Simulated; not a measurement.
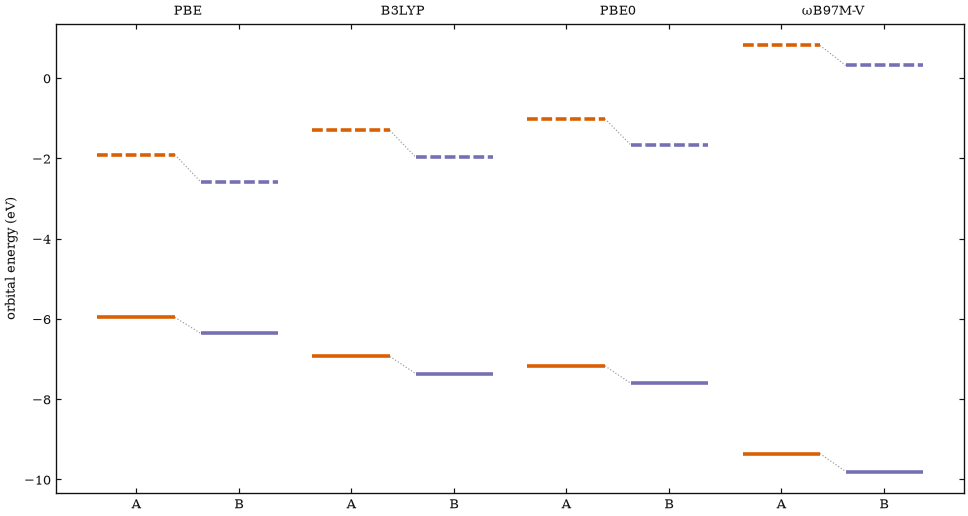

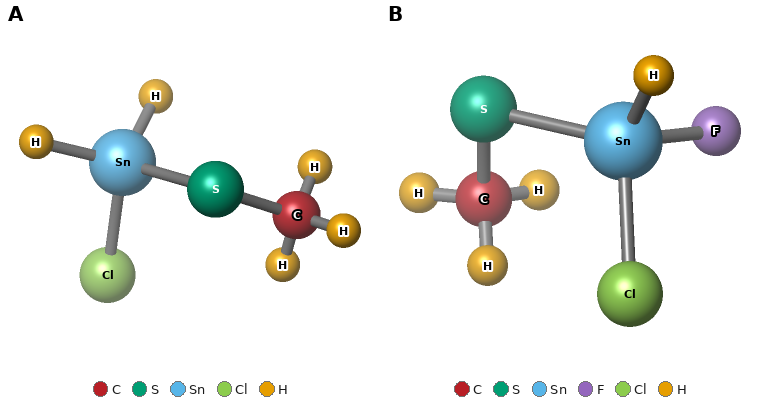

One change: A, CH₅ClSSn (SMILES C[S][SnH2][Cl]), becomes B, CH₄ClFSSn (SMILES C[S][Sn@H]([F])[Cl]). H on Sn is replaced by F. HOMO (solid) and LUMO (dashed) computed in def2-TZVPP at PBE0-D4/def2-TZVP geometries, both minima by their frequencies, gas phase. Empty levels above zero depend strongly on the basis.

What does the change do to HOMO and LUMO?

PBE: the HOMO falls by 0.40 eV, the LUMO falls by 0.68 eV, and the separation goes from 4.05 to 3.77 eV. B3LYP: the HOMO falls by 0.43 eV, the LUMO falls by 0.67 eV, and the separation goes from 5.63 to 5.39 eV. PBE0: the HOMO falls by 0.43 eV, the LUMO falls by 0.65 eV, and the separation goes from 6.16 to 5.94 eV. ωB97M-V: the HOMO falls by 0.45 eV, the LUMO falls by 0.50 eV, and the separation goes from 10.17 to 10.12 eV.

Do the functionals agree on the effect?

They agree on the direction for both levels; the HOMO shift lies between −0.45 and −0.40 eV and the LUMO shift between −0.68 and −0.50 eV, while the separations themselves differ by up to 6.3 eV between functionals.

Note: core potentials past krypton; spin-orbit coupling is left out, and with Sn it can shift these values; one conformer of each flexible molecule.
